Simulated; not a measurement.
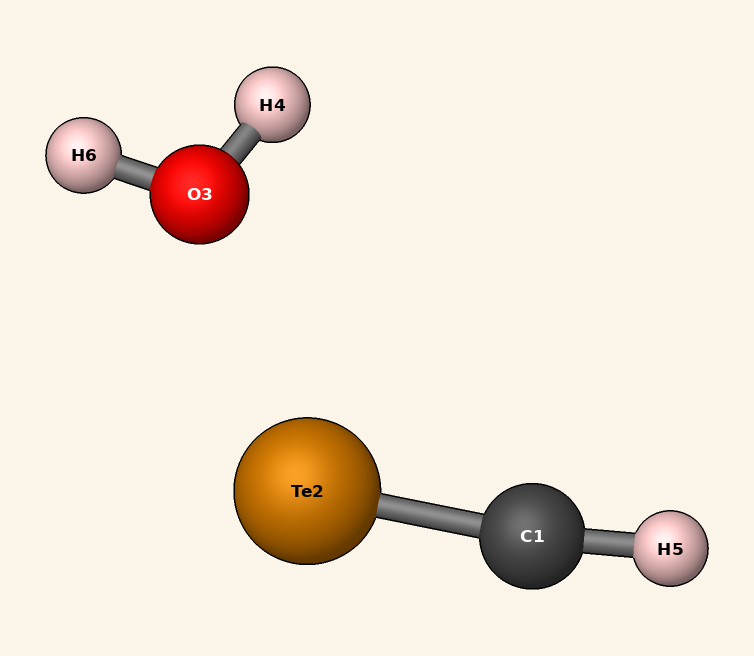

The questions are on Mulliken charges. State: charge +1, singlet. The geometry was computed by an optimisation with PBE0-D4/def2-TZVP. No frequency run is at hand to confirm it as a minimum. Method: RKS PBE0-D4/def2-TZVP, core potentials on Te.

List the Mulliken charges.

| atom | value (e) |
| --- | --- |
| C1 | −0.18 |
| Te2 | 0.82 |
| O3 | −0.67 |
| H4 | 0.38 |
| H5 | 0.27 |
| H6 | 0.38 |

Mulliken values depend strongly on the basis set and can even reverse the polarity of a bond.

Cost: the PBE0-D4/def2-TZVP run behind this (6 atoms in its input) took 72 s of wall time on 2 threads of Intel Xeon 6975P-C. The host was shared with other jobs. The program was a development build.
